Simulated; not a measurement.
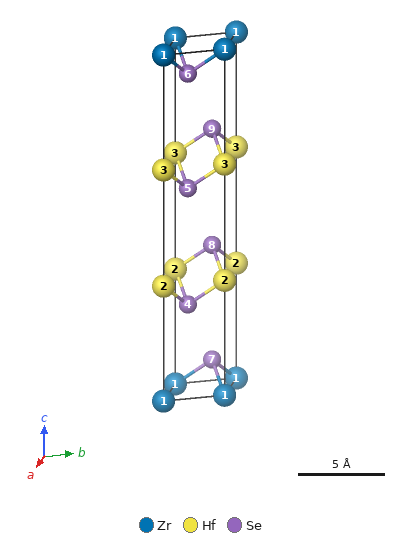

Figure 1. The structure as given in the input (ball-and-stick view of the cell of the calculation, seen slightly off an axis; atoms are numbered from 1 in the order of the input). An atom can appear more than once, as a periodic image. Near neighbours in the periodic cell (some may lie outside the picture): Zr has 6 Se at 2.70 Å; Hf has 6 Se at 2.69 Å; Se has 3 Hf at 2.69 Å; Se has 3 Zr at 2.70 Å.

## Single-point calculation, with input and output: Hf2ZrSe6

The run: single-point calculation of Hf2ZrSe6 (P-3m1, 9 atoms in the cell). Method and program: DFT PBE, scalar-relativistic, plane waves, PAW, no spin polarisation.

The structure was made by a generator, so it may or may not be a known phase. Figures and captions count atoms from 1; the log counts them from 0 in places.

The input
```yaml
crystal:
  lattice:
    - [3.781374778, 0.0, 0.0]
    - [-1.890687389, 3.274766619, 0.0]
    - [0.0, 0.0, 20.9900521]
  atoms:
    - { symbol: Zr, position: [0.0, 0.0, 0.0] }
    - { symbol: Hf, position: [0.0, 0.0, 0.332096] }
    - { symbol: Hf, position: [0.0, 0.0, 0.667904] }
    - { symbol: Se, position: [0.6666666667, 0.3333333333, 0.257182] }
    - { symbol: Se, position: [0.6666666667, 0.3333333333, 0.592989] }
    - { symbol: Se, position: [0.6666666667, 0.3333333333, 0.924205] }
    - { symbol: Se, position: [0.3333333333, 0.6666666667, 0.075795] }
    - { symbol: Se, position: [0.3333333333, 0.6666666667, 0.407011] }
    - { symbol: Se, position: [0.3333333333, 0.6666666667, 0.742818] }
basis:
  ecutwfc: 420
kpoints:
  mp_grid: { grid: [6, 6, 1] }
hamiltonian:
  xc: pbe
scf:
  occupations: { method: gaussian, width: 0.1 }
  lower_state_search: "off"
output:
  forces: true
  stress: true
  eigenvalues: true
```

Machine: 4 threads of Arm Neoverse V2, 240 GiB of memory available, shared host.

Launch command:
```bash
dft run input.yaml --threads 4 --pin off --max-ram 8192MiB --backend cpu --events-out ev --progress --plain --runs-dir out
```

Output
```
Engine: dft, aarch64-unknown-linux-gnu
Pseudopotentials: kind: paw
Pseudopotential: Zr, paw, valence charge 12, recommended cutoff 420 eV (normal), Zr.paw
Pseudopotential: Hf, paw, valence charge 26, recommended cutoff 420 eV (normal), Hf.paw
Pseudopotential: Se, paw, valence charge 16, recommended cutoff 420 eV (normal), Se.paw
Functional definition: PBE
  parameter kappa = 0.804
  parameter beta = 0.06672455060314922
  exchange = pbe_x(kappa = kappa, mu = beta*pi^2/3)
  correlation = pbe_c(beta = beta)
Crystal: 9 atoms, lattice volume = 259.922 Å³
Basis set: ecut = 420 eV, 5099 PW (Γ), exchange–correlation on 54×54×288 points (8 copies of the dense FFT grid, shifted against one another)
Bands: 96, of which v1, the nominal top of the filled ones, is band 80 counted from 1 (79 counted from 0)
Symmetry: 12 space group operations
Space group: P-3m1 (ITA 164), of the structure as read, at distance tolerance 6.4e-5 Å
k-points: 7 of 36
Non-local potential: Zr, projectors of the file, l = 0: 3, l = 1: 2, l = 2: 2, l = 3: 2
Non-local potential: Hf, projectors of the file, l = 0: 3, l = 1: 2, l = 2: 2, l = 3: 3
Non-local potential: Se, projectors of the file, l = 0: 2, l = 1: 2, l = 2: 3, l = 3: 1
PAW form: soft (Blöchl's): semilocal exchange-correlation on the pseudo side does not see the compensation charge
PAW one-centre angular grid: Zr, 590 points (default); XC on 64 Gauss nodes
PAW one-centre angular grid: Hf, 590 points (default); XC on 64 Gauss nodes
PAW one-centre angular grid: Se, 590 points (default); XC on 64 Gauss nodes
Initial density: superposition of atomic densities (neutral atoms: chi_scale 0, normalization atom), corrected by the library's trained network
Initial wavefunctions: pseudopotential atomic-orbital guess
Functional: x = pbe(κ = 0.804, μ = 0.2195149727645171), c = pbe(β = 0.06672455060314922)
SCF iter   1: F=—  HF=-68453.103916 eV  |F-HF|=—  |Δ(HF+E_count)|=         —  Δρ=1.53e-3  dr2=1.59e-2  ethr=1.77e-3  ⟨swp⟩=5.4  Hψ=2177  notcnv=0  defer=5
preconditioner: auto → Resta (q_TF=auto, 2.516 Å⁻¹)  ε∞=4.3  [insulator: Δε(μ)=0.448 eV  Ē_g=11.127 eV  σ=0.100 eV  W_gap=1.00  n_scr=82 (ndim 8)  ℏωp=20.1 eV  f_vac=0.213  D(μ)=0.01/eV (n_scr^D=0)  ε∞_Penn≈4.3]
SCF iter   2: F=—  HF=-68453.102166 eV  |F-HF|=—  |Δ(HF+E_count)|=   1.75e-3  Δρ=8.51e-4  dr2=1.43e-3  ethr=9.96e-6  ⟨swp⟩=2.0  Hψ=1040  notcnv=0  defer=5
SCF iter   3: F=—  HF=-68453.102606 eV  |F-HF|=—  |Δ(HF+E_count)|=   4.40e-4  Δρ=4.48e-4  dr2=5.93e-4  ethr=8.94e-7  ⟨swp⟩=3.0  Hψ=1150  notcnv=0
automatic band count: iteration 3 solves 93 bands in place of 96: the levels show a gap, and the empty bands left out lie too high to hold charge; the band table lists the bands solved (type scf.n_extra_bands for more)
SCF iter   4: F=—  HF=-68453.102973 eV  |F-HF|=—  |Δ(HF+E_count)|=   3.67e-4  Δρ=1.08e-4  dr2=1.25e-4  ethr=3.71e-7  ⟨swp⟩=2.0  Hψ=884  notcnv=0
SCF iter   5: F=—  HF=-68453.102962 eV  |F-HF|=—  |Δ(HF+E_count)|=   1.05e-5  Δρ=6.65e-5  dr2=2.46e-5  ethr=7.84e-8  ⟨swp⟩=2.0  Hψ=1179  notcnv=0
SCF iter   6: F=—  HF=-68453.103107 eV  |F-HF|=—  |Δ(HF+E_count)|=   1.45e-4  Δρ=3.17e-5  dr2=7.40e-6  ethr=1.53e-8  ⟨swp⟩=2.0  Hψ=1019  notcnv=0
SCF iter   7: F=—  HF=-68453.103108 eV  |F-HF|=—  |Δ(HF+E_count)|=   5.71e-7  Δρ=9.76e-6  dr2=5.32e-7  ethr=4.62e-9  ⟨swp⟩=2.0  Hψ=1019  notcnv=0
SCF iter   8: F=—  HF=-68453.103108 eV  |F-HF|=—  |Δ(HF+E_count)|=   1.70e-7  Δρ=6.12e-6  dr2=2.20e-7  ethr=6.25e-11  ⟨swp⟩=8.7  Hψ=2613  notcnv=0
SCF iter   9: F=-68453.103108 eV  HF=-68453.103108 eV  |F-HF|=1.96e-8  |Δ(HF+E_count)|=   4.23e-8  Δρ=1.96e-6  dr2=2.99e-8  ethr=6.25e-11  ⟨swp⟩=4.0  Hψ=2324  notcnv=0
SCF 1 converged in 9 iterations: F = -68453.103108 eV  dr2 = 2.99e-8
  greatest PAW one-centre occupation: 1.000 electrons in one spin orbital (limit 2), on the Se atom at site 6 (counted from 0), in its partial waves of l = 2
SCF converged after 9 iterations
Free energy (F): -68453.103108 eV
Harris-Foulkes:  -68453.103108 eV  (|F-HF|=1.96e-8)
Internal energy: -68453.103001 eV  (E = F + TS)
E sigma→0 (E₀):  -68453.103055 eV
Entropy (-TS):   -0.000107 eV (-0.012 meV/atom)
Fermi energy:    8.267050 eV
--- Per-component energies (eV) ---
  E_band       = -2998.702407
  E_kinetic    = 1882.863001
  E_local      = -37970.135207  (includes V_loc(G=0)·N_el)
  E_nonlocal   = -5987.480558
  E_hartree    = 18148.524539
  E_xc         = -1386.554130
  E_vxc        = -1311.511219  (∫ρ·V_xc dr)
  E_paw        = -28271.470689  (= ΣΔE_a)
  E_vpaw       = 4090.507507  (= ΣTr[D̂ρ^β])
  E_aug_tail   = -0.003513  (compensation charges beyond the density's cutoff)
  E_ewald      = -14868.846442
  E_smearing   = -0.000107  (= −TS)
  E_closure    = -0.000000  (closes the sum)
  Σ components = -68453.103108   (vs F -68453.103108, Δ=0.00e0)
--- Forces (eV/Å), atoms counted from 1 ---
  atom   1  Zr    -0.00000000    -0.00000000     0.00000000
  atom   2  Hf     0.00000000    -0.00000000    -0.00003592
  atom   3  Hf     0.00000000     0.00000000     0.00003592
  atom   4  Se     0.00000000    -0.00000000     0.01582541
  atom   5  Se     0.00000000    -0.00000000     0.01579885
  atom   6  Se    -0.00000000    -0.00000000     0.01823270
  atom   7  Se     0.00000000     0.00000000    -0.01823270
  atom   8  Se     0.00000000     0.00000000    -0.01579885
  atom   9  Se    -0.00000000     0.00000000    -0.01582541
  max |Σ_I F_I| component: 9.25e-18 eV/Å
--- Stress (GPa, compression-positive) ---
        0.192301       0.000000       0.000000
        0.000000       0.192301      -0.000000
        0.000000      -0.000000      -0.089294
  P = ⅓ Tr σ = 0.0984 GPa (0.984 kbar)
--- Band table (eV; the first three rows and the last of 7) ---
  k-point 0: bands = ["-54.5716", "-54.5716", "-41.4264", "-38.7684", "-38.7684", "-38.7684", "-38.7684", "-38.7666", "-38.7666", "-38.7666", "-38.7666", "-38.7618", "-38.7617", "-38.7617", "-38.7617", "-38.7617", "-38.7617", "-38.7601", "-38.7601", "-38.7600", "-38.7600", "-38.7600", "-38.7600", "-38.7600", "-38.7600", "-38.7598", "-38.7598", "-38.7546", "-38.7545", "-38.7529", "-38.7529", "-38.7527", "-38.7527", "-23.2137", "-23.2137", "-23.1437", "-23.1437", "-23.1437", "-23.1437", "-19.4648", "-19.3528", "-19.3528", "-5.1939", "-5.1673", "-4.9022", "-4.6573", "-4.6516", "-4.5446", "-4.5446", "-4.5187", "-4.5187", "-4.5187", "-4.5187", "-4.5147", "-4.5147", "-4.5147", "-4.5147", "-4.5122", "-4.5122", "-4.0478", "-4.0072", "-3.9594", "3.5104", "3.7563", "4.0134", "5.5569", "5.5569", "5.5624", "5.5624", "5.5683", "5.5683", "6.6386", "6.6840", "7.4535", "8.0186", "8.0186", "8.0261", "8.0261", "8.0571", "8.0571", "9.1552", "9.1552", "9.5142", "9.5142", "9.5173", "9.5173", "9.6712", "9.9508", "10.0156", "12.2230", "12.4978", "12.4978", "12.9567"]
  k-point 1: bands = ["-54.5708", "-54.5708", "-41.4238", "-38.7684", "-38.7684", "-38.7683", "-38.7683", "-38.7666", "-38.7666", "-38.7666", "-38.7665", "-38.7618", "-38.7618", "-38.7616", "-38.7616", "-38.7616", "-38.7616", "-38.7601", "-38.7601", "-38.7600", "-38.7600", "-38.7599", "-38.7599", "-38.7599", "-38.7597", "-38.7597", "-38.7595", "-38.7545", "-38.7544", "-38.7529", "-38.7528", "-38.7528", "-38.7526", "-23.2073", "-23.2073", "-23.1741", "-23.1740", "-23.1505", "-23.1505", "-19.4538", "-19.3996", "-19.3629", "-4.9622", "-4.9384", "-4.6735", "-4.6275", "-4.6252", "-4.5429", "-4.5429", "-4.5198", "-4.5198", "-4.5186", "-4.5186", "-4.5157", "-4.5157", "-4.5135", "-4.5135", "-4.4913", "-4.4901", "-4.0344", "-4.0066", "-3.9638", "3.8434", "4.0430", "4.3133", "4.9235", "4.9517", "5.0640", "5.6643", "5.6693", "5.6827", "6.3343", "6.3571", "6.4444", "7.1279", "7.2045", "7.3555", "7.3858", "7.3971", "7.6116", "9.1044", "9.3390", "9.3518", "9.8947", "10.1533", "10.2594", "10.2633", "10.5518", "10.7355", "11.6702", "12.0305", "12.1837", "12.3745"]
  k-point 2: bands = ["-54.5691", "-54.5691", "-41.4186", "-38.7683", "-38.7683", "-38.7683", "-38.7683", "-38.7665", "-38.7665", "-38.7664", "-38.7664", "-38.7619", "-38.7619", "-38.7614", "-38.7614", "-38.7614", "-38.7614", "-38.7602", "-38.7601", "-38.7601", "-38.7601", "-38.7598", "-38.7597", "-38.7597", "-38.7594", "-38.7594", "-38.7583", "-38.7543", "-38.7543", "-38.7529", "-38.7528", "-38.7525", "-38.7524", "-23.2345", "-23.2345", "-23.1939", "-23.1939", "-23.1642", "-23.1642", "-19.4925", "-19.4307", "-19.3830", "-4.6439", "-4.6390", "-4.5605", "-4.5584", "-4.5394", "-4.5394", "-4.5241", "-4.5241", "-4.5233", "-4.5233", "-4.5177", "-4.5177", "-4.5098", "-4.5098", "-4.2880", "-4.2770", "-4.2105", "-3.9694", "-3.9379", "-3.9287", "3.8029", "3.8565", "4.2079", "4.5498", "4.6104", "4.8065", "5.0883", "5.3689", "5.4503", "5.6953", "5.7178", "5.7262", "6.6877", "6.8509", "6.8799", "6.9019", "6.9918", "7.0000", "8.6566", "8.8285", "8.8762", "10.4719", "10.7113", "10.9598", "10.9709", "11.0943", "11.2694", "12.2008", "12.5554", "12.7949", "13.0505"]
  k-point 6: bands = ["-54.5679", "-54.5679", "-41.4147", "-38.7683", "-38.7683", "-38.7682", "-38.7682", "-38.7665", "-38.7665", "-38.7663", "-38.7663", "-38.7615", "-38.7615", "-38.7615", "-38.7615", "-38.7614", "-38.7614", "-38.7601", "-38.7600", "-38.7600", "-38.7598", "-38.7598", "-38.7598", "-38.7598", "-38.7594", "-38.7594", "-38.7573", "-38.7541", "-38.7541", "-38.7526", "-38.7525", "-38.7525", "-38.7525", "-23.2268", "-23.2268", "-23.2268", "-23.2268", "-23.1846", "-23.1845", "-19.4795", "-19.4795", "-19.4147", "-4.5679", "-4.5679", "-4.5678", "-4.5678", "-4.5368", "-4.5368", "-4.5289", "-4.5289", "-4.5225", "-4.5225", "-4.5225", "-4.5225", "-4.5072", "-4.5072", "-3.8770", "-3.8770", "-3.8759", "-3.8759", "-3.8532", "-3.8532", "4.0195", "4.0587", "4.4478", "4.4478", "4.4747", "4.4747", "4.5952", "4.5952", "4.6144", "5.8522", "5.8539", "5.8539", "5.9003", "5.9392", "5.9392", "5.9514", "5.9514", "6.0796", "9.9142", "10.1779", "10.2012", "10.4339", "10.4339", "10.8192", "10.8192", "10.9447", "10.9447", "12.3906", "12.3906", "12.9264", "12.9264"]
```

Results in brief

| quantity | value |
| --- | --- |
| outcome | converged |
| space group (tolerance 0.01 Å) | P-3m1 (164) |
| electrons treated | 160 |
| free energy | −68453.1031 eV |
| Fermi energy | 8.267 eV |
| gap on the k-point mesh | 0.42 eV |
| pressure | 0.10 GPa |
| largest force (length of the vector) | 0.018 eV/Å |
| wall time | 3.1 s (CPU time 12 s) |
| peak memory | 0.89 GiB |

Notes

Spin–orbit coupling is left out, which matters for Hf.
